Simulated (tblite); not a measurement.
## Geometry relaxation, with input and output: C$_{2}$H$_{8}$N$_{2}$SSi$_{3}$ (part 2 of 4)

Continued. System: C$_{2}$H$_{8}$N$_{2}$SSi$_{3}$. Method: GFN2-xTB geometry optimisation, gas phase (tblite 0.8.0). It belongs to a series of runs on one base structure; here: ring closed by a new Si-C bond.

Geometry of the input (Å):
```
N  3.3601  1.8304  -0.2258
C  2.7104  0.9855  -0.7002
Si 1.6611  -0.4051  -1.3586
Si 0.3645  -1.0975  0.3369
C  -1.4058  -1.5172  -0.1810
S  -2.2159  -0.7965  1.3202
Si -0.6157  0.6412  1.2787
N  -1.2292  1.8764  0.3145
H  2.4850  -1.5349  -1.8706
H  0.8112  0.0511  -2.5034
H  0.9830  -2.1110  1.2642
H  -1.5871  -2.5931  -0.2954
H  -1.7302  -1.0283  -1.1074
H  -0.3120  1.1165  2.6431
H  -2.2572  1.8143  0.3288
H  -1.0298  2.7772  0.7445
```

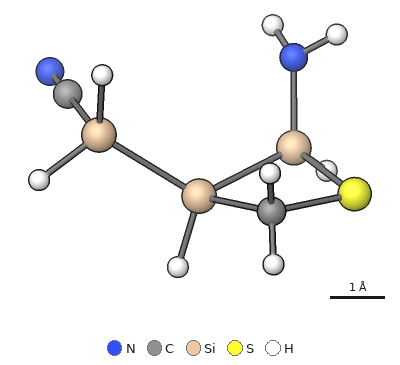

Fig. 1: The geometry at step 42 of the log (ball-and-stick view, seen at a tilt).

Trajectory as extended XYZ, continued:
```
16
Properties=species:S:1:pos:R:3:forces:R:3 step=26 energy=-614.48180
N     3.3459    1.7745   -0.3217   -0.0680  -0.1070  -0.0660
C     2.7609    0.9244   -0.8241    0.0420   0.0390  -0.0500
Si    1.7336   -0.4671   -1.5360   -0.1010  -0.0210  -0.0470
Si    0.3848   -0.9660    0.2930   -0.0640   0.0310   0.1360
C    -1.4142   -1.5807   -0.0773    0.0830  -0.0570  -0.0920
S    -2.4057   -0.8144    1.2701    0.1200   0.0110  -0.0470
Si   -0.7928    0.6351    1.5580   -0.0720  -0.0560  -0.0550
N    -1.2690    1.9649    0.5774    0.0750  -0.0900  -0.0120
H     2.7019   -1.4516   -2.0462   -0.0520   0.0950   0.0880
H     1.0347    0.1038   -2.6994    0.0930   0.0150   0.0710
H     0.9991   -2.0289    1.1287   -0.0370   0.0780  -0.0580
H    -1.5521   -2.6569   -0.0584   -0.0500  -0.0650   0.1100
H    -1.8291   -1.2226   -1.0182    0.0440   0.0330  -0.0340
H    -0.6930    0.9344    2.9861   -0.0060   0.0050  -0.0270
H    -2.1978    2.0000    0.1928   -0.0370   0.0790   0.0340
H    -0.8148    2.8602    0.5637    0.0290   0.0120   0.0490
16
Properties=species:S:1:pos:R:3:forces:R:3 step=28 energy=-614.49086
N     3.3509    1.7720   -0.3243   -0.0150  -0.0430  -0.0680
C     2.7715    0.9309   -0.8469   -0.0890  -0.0960  -0.0400
Si    1.7281   -0.4621   -1.5446   -0.0540   0.0520   0.1340
Si    0.3696   -0.9542    0.2891    0.1230   0.1360   0.0300
C    -1.4149   -1.5921   -0.0757    0.0260  -0.0620  -0.0660
S    -2.4072   -0.8149    1.2633   -0.0460  -0.0440  -0.0400
Si   -0.8094    0.6344    1.5645    0.0600  -0.0680   0.0100
N    -1.2520    1.9660    0.5745    0.0150  -0.0670  -0.0640
H     2.6975   -1.4523   -2.0315   -0.0270   0.0460   0.0540
H     1.0438    0.1039   -2.7100    0.0340   0.0480  -0.0290
H     1.0075   -2.0025    1.1122   -0.0030  -0.0140   0.0220
H    -1.5481   -2.6683   -0.0381   -0.0320  -0.0650   0.0970
H    -1.8319   -1.2505   -1.0202    0.0140   0.0420  -0.0650
H    -0.7344    0.9170    2.9997    0.0040   0.0060  -0.0630
H    -2.1859    2.0246    0.2074   -0.0900   0.0740   0.0180
H    -0.7927    2.8572    0.5694    0.0820   0.0570   0.0700
16
Properties=species:S:1:pos:R:3:forces:R:3 step=31 energy=-614.50470
N     3.3599    1.7655   -0.3346    0.0650   0.0590  -0.0460
C     2.7763    0.9390   -0.8738   -0.1020  -0.0740   0.0440
Si    1.7101   -0.4423   -1.5377   -0.0280   0.0010  -0.0070
Si    0.3620   -0.9312    0.2831    0.0590   0.0030   0.0090
C    -1.4095   -1.6124   -0.0865   -0.0210   0.0080   0.0490
S    -2.4084   -0.8231    1.2431   -0.1250  -0.0220  -0.0270
Si   -0.8192    0.6270    1.5588   -0.0070   0.0330   0.0180
N    -1.2183    1.9571    0.5393   -0.0290   0.0650  -0.0360
H     2.6677   -1.4542   -1.9868    0.0360  -0.0270   0.0060
H     1.0486    0.1029   -2.7194   -0.0170   0.0810  -0.0990
H     1.0237   -1.9643    1.0973    0.0240  -0.0830   0.0890
H    -1.5450   -2.6880   -0.0047    0.0390   0.0180  -0.0330
H    -1.8359   -1.2829   -1.0335    0.0590  -0.0620  -0.0110
H    -0.7830    0.8992    2.9963    0.0230   0.0120  -0.0350
H    -2.1779    2.0651    0.2465    0.0250   0.0730   0.0450
H    -0.7587    2.8516    0.6014   -0.0010  -0.0840   0.0360
16
Properties=species:S:1:pos:R:3:forces:R:3 step=33 energy=-614.51003
N     3.3627    1.7636   -0.3451    0.0140  -0.0050  -0.0720
C     2.7696    0.9354   -0.8726    0.0110   0.0710   0.0950
Si    1.7030   -0.4397   -1.5359   -0.0320  -0.0320  -0.1870
Si    0.3669   -0.9250    0.2848   -0.0900  -0.1340   0.1010
C    -1.4082   -1.6152   -0.0858    0.0250   0.0330   0.0430
S    -2.4184   -0.8269    1.2359    0.0030   0.0670  -0.0220
Si   -0.8224    0.6274    1.5584   -0.1180  -0.0100  -0.0760
N    -1.2151    1.9570    0.5306    0.0110  -0.0260   0.0380
H     2.6653   -1.4529   -1.9793    0.0060  -0.0080   0.0100
H     1.0519    0.1099   -2.7288    0.0210   0.0340  -0.0050
H     1.0276   -1.9650    1.1016   -0.0060  -0.0110   0.0390
H    -1.5415   -2.6907    0.0022    0.0540   0.0200  -0.0460
H    -1.8317   -1.2919   -1.0374    0.0710  -0.0700   0.0190
H    -0.7893    0.8970    2.9937    0.0210   0.0250   0.0140
H    -2.1776    2.0796    0.2559   -0.0070   0.0700   0.0320
H    -0.7504    2.8463    0.6107    0.0160  -0.0230   0.0180
16
Properties=species:S:1:pos:R:3:forces:R:3 step=35 energy=-614.51961
N     3.3735    1.7604   -0.3742   -0.0560  -0.0810  -0.0770
C     2.7571    0.9309   -0.8735    0.0810   0.1520   0.0690
Si    1.6847   -0.4356   -1.5493   -0.0040  -0.0070  -0.1260
Si    0.3659   -0.9165    0.2948   -0.1290  -0.1950   0.0490
C    -1.4055   -1.6239   -0.0782    0.0540   0.0020   0.0000
S    -2.4437   -0.8287    1.2170    0.1080   0.1240  -0.0440
Si   -0.8456    0.6262    1.5591   -0.1440  -0.0820  -0.1060
N    -1.2057    1.9580    0.5188   -0.0070  -0.0200   0.1030
H     2.6642   -1.4509   -1.9616   -0.0580   0.0200  -0.0080
H     1.0652    0.1301   -2.7575    0.0420  -0.0340   0.0820
H     1.0380   -1.9591    1.1080   -0.0310   0.0550  -0.0020
H    -1.5272   -2.6996    0.0214    0.0530   0.0020  -0.0120
H    -1.8171   -1.3286   -1.0445    0.0560  -0.0270   0.0440
H    -0.8189    0.8864    2.9963    0.0070   0.0360   0.0210
H    -2.1715    2.1270    0.2812   -0.0190   0.0350   0.0170
H    -0.7209    2.8327    0.6306    0.0480   0.0200  -0.0110
16
Properties=species:S:1:pos:R:3:forces:R:3 step=38 energy=-614.52670
N     3.3829    1.7582   -0.3980    0.0340   0.0540   0.0220
C     2.7496    0.9324   -0.8783   -0.0480  -0.0290  -0.0600
Si    1.6710   -0.4309   -1.5613    0.0130   0.0180   0.1170
Si    0.3560   -0.9205    0.2997    0.0500   0.0140  -0.0650
C    -1.4006   -1.6341   -0.0729   -0.0180  -0.0570  -0.0090
S    -2.4561   -0.8220    1.1962   -0.0550  -0.0050  -0.0610
Si   -0.8731    0.6199    1.5560    0.0740  -0.0050   0.0220
N    -1.1994    1.9613    0.5189   -0.0720   0.0760   0.0880
H     2.6568   -1.4480   -1.9487   -0.0520  -0.0050  -0.0350
H     1.0796    0.1412   -2.7748   -0.0090  -0.0220   0.0240
H     1.0453   -1.9462    1.1103   -0.0050  -0.0070   0.0390
H    -1.5112   -2.7084    0.0404    0.0120  -0.0450   0.0160
H    -1.8041   -1.3616   -1.0467    0.0190   0.0020  -0.0170
H    -0.8491    0.8773    2.9995   -0.0070   0.0100  -0.0700
H    -2.1645    2.1685    0.3039    0.0200   0.0130   0.0120
H    -0.6906    2.8217    0.6445    0.0440  -0.0110  -0.0250
16
Properties=species:S:1:pos:R:3:forces:R:3 step=40 energy=-614.53175
N     3.3940    1.7599   -0.4159    0.0320   0.0710   0.0250
C     2.7453    0.9421   -0.8888   -0.0110  -0.0220  -0.0320
Si    1.6623   -0.4199   -1.5600    0.0040  -0.0400   0.0710
Si    0.3499   -0.9253    0.2926    0.0700   0.1280   0.0340
C    -1.3974   -1.6520   -0.0713   -0.0410  -0.0240  -0.0070
S    -2.4702   -0.8137    1.1674   -0.1260  -0.1150  -0.0610
Si   -0.8895    0.6106    1.5504    0.1720   0.0950   0.0270
N    -1.1937    1.9700    0.5300   -0.1620   0.1430   0.0440
H     2.6367   -1.4510   -1.9370   -0.0220  -0.0070  -0.0360
H     1.0874    0.1426   -2.7834   -0.0420  -0.0020   0.0010
H     1.0534   -1.9287    1.1151    0.0080  -0.0450   0.0450
H    -1.4950   -2.7252    0.0601   -0.0410  -0.0370   0.0130
H    -1.7946   -1.3929   -1.0498    0.0040  -0.0440  -0.0690
H    -0.8825    0.8699    2.9943    0.0010  -0.0190  -0.0650
H    -2.1583    2.2083    0.3294    0.1640  -0.0160   0.0420
H    -0.6554    2.8142    0.6557   -0.0110  -0.0670  -0.0320
16
Properties=species:S:1:pos:R:3:forces:R:3 step=42 energy=-614.53756
N     3.4030    1.7631   -0.4337   -0.0120   0.0380  -0.0020
C     2.7406    0.9510   -0.8986    0.0560   0.0140   0.0170
Si    1.6542   -0.4135   -1.5559    0.0140  -0.0350  -0.0510
Si    0.3480   -0.9265    0.2910   -0.0030   0.0780   0.1380
C    -1.3955   -1.6704   -0.0694    0.0050   0.0200  -0.0300
S    -2.4899   -0.8099    1.1366   -0.0120  -0.0850  -0.0360
Si   -0.8978    0.6055    1.5452    0.0540   0.0750  -0.0370
N    -1.1960    1.9837    0.5505   -0.0140   0.0630   0.0120
H     2.6196   -1.4532   -1.9319   -0.0050  -0.0040  -0.0280
H     1.0931    0.1467   -2.7897   -0.0490  -0.0160   0.0420
H     1.0584   -1.9192    1.1256   -0.0020  -0.0180   0.0120
H    -1.4832   -2.7439    0.0762   -0.0710   0.0210   0.0090
H    -1.7799   -1.4224   -1.0561   -0.0040  -0.0950  -0.0710
H    -0.9069    0.8658    2.9852    0.0130  -0.0380   0.0150
H    -2.1510    2.2459    0.3519    0.0600   0.0110   0.0350
H    -0.6242    2.8064    0.6617   -0.0300  -0.0280  -0.0250
16
Properties=species:S:1:pos:R:3:forces:R:3 step=45 energy=-614.54415
N     3.4159    1.7712   -0.4595   -0.0350   0.0170  -0.0260
C     2.7453    0.9638   -0.9216    0.0130  -0.0490   0.0230
Si    1.6419   -0.4030   -1.5604    0.0320   0.0260   0.0640
Si    0.3400   -0.9128    0.3037    0.0230  -0.0590  -0.0490
C    -1.3901   -1.6987   -0.0716    0.0440   0.0380  -0.0290
S    -2.5148   -0.8156    1.0885    0.0930   0.0750   0.0130
Si   -0.9184    0.6061    1.5385   -0.1420  -0.0430   0.0110
N    -1.1865    2.0042    0.5677   -0.0090  -0.0200  -0.0300
H     2.5960   -1.4602   -1.9154    0.0010   0.0020  -0.0430
H     1.0936    0.1545   -2.8014   -0.0580  -0.0290   0.0470
H     1.0700   -1.8961    1.1343   -0.0080  -0.0010   0.0130
H    -1.4778   -2.7687    0.1076   -0.0070   0.0650   0.0110
H    -1.7604   -1.4912   -1.0743    0.0180  -0.0710  -0.0310
H    -0.9567    0.8465    2.9819    0.0190  -0.0460   0.0250
H    -2.1304    2.3137    0.3971   -0.0260   0.0170   0.0140
H    -0.5754    2.7952    0.6735    0.0420   0.0780  -0.0120
16
Properties=species:S:1:pos:R:3:forces:R:3 step=47 energy=-614.54914
N     3.4252    1.7825   -0.4871   -0.0330   0.0120  -0.0210
C     2.7498    0.9709   -0.9345    0.0020  -0.0520   0.0170
Si    1.6348   -0.3934   -1.5584   -0.0110  -0.0010   0.1330
Si    0.3338   -0.9089    0.3126    0.0730   0.0180  -0.1440
C    -1.3803   -1.7183   -0.0780   -0.0120   0.0070  -0.0020
S    -2.5272   -0.8133    1.0419   -0.0290   0.0740   0.0040
Si   -0.9488    0.6050    1.5307   -0.0330  -0.0330   0.0670
N    -1.1812    2.0260    0.5864    0.0680  -0.0450  -0.0410
H     2.5720   -1.4636   -1.9115    0.0410  -0.0160  -0.0450
H     1.0913    0.1536   -2.8039   -0.0780  -0.0020   0.0270
H     1.0791   -1.8764    1.1440   -0.0030  -0.0270   0.0330
H    -1.4702   -2.7804    0.1395    0.0400   0.0250   0.0250
H    -1.7442   -1.5597   -1.0921    0.0480  -0.0070  -0.0220
H    -0.9995    0.8234    2.9804    0.0100  -0.0590  -0.0210
H    -2.1130    2.3750    0.4382   -0.0800   0.0580  -0.0010
H    -0.5292    2.7864    0.6804   -0.0030   0.0510  -0.0070
16
Properties=species:S:1:pos:R:3:forces:R:3 step=49 energy=-614.55303
N     3.4258    1.7927   -0.5028   -0.0100   0.0230   0.0040
C     2.7519    0.9702   -0.9315    0.0130  -0.0150  -0.0040
Si    1.6333   -0.3905   -1.5467   -0.0110  -0.0650  -0.0240
Si    0.3373   -0.9107    0.3128   -0.0090   0.0400  -0.0060
C    -1.3741   -1.7228   -0.0851   -0.0150   0.0050   0.0330
S    -2.5306   -0.8067    1.0167   -0.1070   0.0290  -0.0400
Si   -0.9634    0.6039    1.5246    0.1070   0.0020   0.0060
N    -1.1808    2.0376    0.5948    0.0570  -0.0790  -0.0390
H     2.5594   -1.4655   -1.9190    0.0480   0.0010  -0.0230
H     1.0797    0.1483   -2.7942   -0.0610   0.0090   0.0680
H     1.0809   -1.8740    1.1560   -0.0300   0.0000  -0.0020
H    -1.4652   -2.7784    0.1537    0.0530  -0.0430   0.0400
H    -1.7323   -1.5925   -1.1047    0.0470   0.0440  -0.0260
H    -1.0091    0.8097    2.9742   -0.0040  -0.0570   0.0140
H    -2.1083    2.4033    0.4587   -0.0620   0.0620  -0.0010
H    -0.5121    2.7844    0.6811   -0.0150   0.0440   0.0000
16
Properties=species:S:1:pos:R:3:forces:R:3 step=52 energy=-614.56025
N     3.4149    1.8088   -0.5157   -0.0130  -0.0270   0.0090
C     2.7597    0.9607   -0.9236   -0.0200   0.0180  -0.0440
Si    1.6383   -0.4032   -1.5335    0.0700  -0.0230  -0.1020
Si    0.3440   -0.9101    0.3162   -0.1080  -0.0730   0.1230
C    -1.3696   -1.7203   -0.0908    0.0170  -0.0210   0.0230
S    -2.5432   -0.7919    0.9878    0.0480   0.0550  -0.0910
Si   -0.9612    0.6046    1.5200   -0.0070   0.0260  -0.0950
N    -1.1830    2.0454    0.5989   -0.0390   0.0460  -0.0360
H     2.5631   -1.4663   -1.9442    0.0330   0.0090  -0.0030
H     1.0447    0.1431   -2.7595   -0.0340   0.0190   0.0600
H     1.0698   -1.8820    1.1727   -0.0470   0.0540  -0.0420
H    -1.4585   -2.7726    0.1673    0.0400  -0.0190   0.0250
H    -1.7053   -1.6145   -1.1230    0.0150   0.0670   0.0630
H    -1.0002    0.7854    2.9704   -0.0130  -0.0320   0.0590
H    -2.1094    2.4287    0.4736    0.0570  -0.0680   0.0320
H    -0.5117    2.7931    0.6721    0.0020  -0.0300   0.0180
16
Properties=species:S:1:pos:R:3:forces:R:3 step=54 energy=-614.56534
N     3.4053    1.8194   -0.5246   -0.0200  -0.0660  -0.0050
C     2.7659    0.9565   -0.9274   -0.0450   0.0260  -0.0380
Si    1.6454   -0.4149   -1.5282    0.0300   0.0180   0.0180
Si    0.3408   -0.9146    0.3243    0.0220  -0.0070   0.0100
C    -1.3637   -1.7256   -0.0931   -0.0010  -0.0200   0.0240
S    -2.5509   -0.7756    0.9523    0.0650   0.0470  -0.0680
Si   -0.9614    0.6063    1.5125   -0.0760   0.0580  -0.0320
N    -1.1845    2.0546    0.6044   -0.0310   0.0850  -0.0350
H     2.5680   -1.4675   -1.9629    0.0420  -0.0110  -0.0090
H     1.0139    0.1423   -2.7269   -0.0280   0.0270   0.0010
H     1.0570   -1.8820    1.1836    0.0030   0.0000   0.0160
H    -1.4515   -2.7744    0.1822    0.0000   0.0120  -0.0090
H    -1.6792   -1.6292   -1.1325   -0.0140   0.0220   0.0700
H    -0.9972    0.7637    2.9699   -0.0210  -0.0250  -0.0120
H    -2.1071    2.4507    0.4899    0.0420  -0.1120   0.0370
H    -0.5081    2.7992    0.6650    0.0320  -0.0540   0.0330
16
Properties=species:S:1:pos:R:3:forces:R:3 step=56 energy=-614.56866
N     3.4044    1.8235   -0.5406   -0.0090  -0.0460   0.0000
C     2.7637    0.9591   -0.9375   -0.0280   0.0260  -0.0200
Si    1.6446   -0.4165   -1.5247   -0.0330  -0.0110   0.0370
Si    0.3380   -0.9171    0.3316    0.0880   0.0780  -0.0480
C    -1.3557   -1.7387   -0.0938   -0.0100   0.0200   0.0230
S    -2.5577   -0.7626    0.9076   -0.0080   0.0170  -0.0190
Si   -0.9760    0.6094    1.5015   -0.0120   0.0210   0.0190
N    -1.1821    2.0680    0.6074    0.0030   0.0260  -0.0080
H     2.5632   -1.4701   -1.9663    0.0340   0.0040  -0.0110
H     0.9958    0.1466   -2.7118   -0.0170   0.0120  -0.0060
H     1.0540   -1.8745    1.1955    0.0310  -0.0360   0.0520
H    -1.4427   -2.7820    0.2020   -0.0310   0.0250  -0.0240
H    -1.6587   -1.6559   -1.1370   -0.0060  -0.0270   0.0380
H    -1.0121    0.7446    2.9649   -0.0360  -0.0210  -0.0710
H    -2.0992    2.4807    0.5187    0.0200  -0.0650   0.0150
H    -0.4871    2.7944    0.6709    0.0140  -0.0200   0.0230
16
Properties=species:S:1:pos:R:3:forces:R:3 step=59 energy=-614.57121
N     3.4053    1.8224   -0.5551    0.0170   0.0080   0.0210
C     2.7563    0.9621   -0.9460   -0.0220  -0.0120  -0.0240
Si    1.6392   -0.4181   -1.5222   -0.0070  -0.0130  -0.0470
Si    0.3436   -0.9105    0.3369   -0.0040  -0.0280   0.0320
C    -1.3484   -1.7449   -0.0917    0.0330   0.0320   0.0050
S    -2.5648   -0.7511    0.8703   -0.0270   0.0160   0.0220
Si   -0.9900    0.6131    1.4915    0.0410  -0.0550  -0.0200
N    -1.1769    2.0778    0.6037    0.0400  -0.0650   0.0410
H     2.5620   -1.4706   -1.9667   -0.0030   0.0400  -0.0060
H     0.9811    0.1517   -2.7037    0.0010  -0.0210   0.0150
H     1.0567   -1.8705    1.2094   -0.0020   0.0270   0.0020
H    -1.4379   -2.7842    0.2176   -0.0240   0.0350   0.0070
H    -1.6449   -1.6821   -1.1375    0.0200  -0.0200  -0.0030
H    -1.0312    0.7262    2.9543   -0.0440   0.0010  -0.0290
H    -2.0905    2.5001    0.5455   -0.0110   0.0170  -0.0180
H    -0.4673    2.7876    0.6822   -0.0070   0.0380   0.0020
```

Cost: the GFN2-xTB geometry optimisation behind this (16 atoms in its input) took 4.1 s of wall time on one thread of Intel Xeon at 2.5 GHz, with a peak memory of 0.18 GiB. The host was shared with other jobs.
